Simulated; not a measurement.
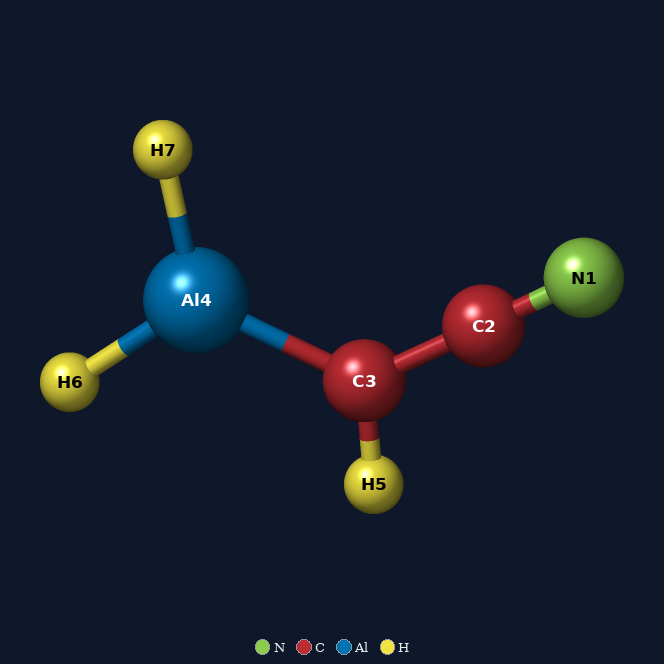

The atoms are numbered. Charge −1, singlet. The computed structure is the end point of a PBE-D4/def2-SVPD optimisation. No frequency run is at hand to confirm it as a minimum.

List the bonds and their lengths.

```tsv
bond	length (Å)
N1–C2	1.191
C2–C3	1.402
C3–Al4	1.874
C3–H5	1.108
Al4–H6	1.628
Al4–H7	1.623
```

Cost: the calculation behind this (7 atoms in its input) took 23 s on 2 threads of Arm Neoverse V1. The host was shared, and the program was a development build.
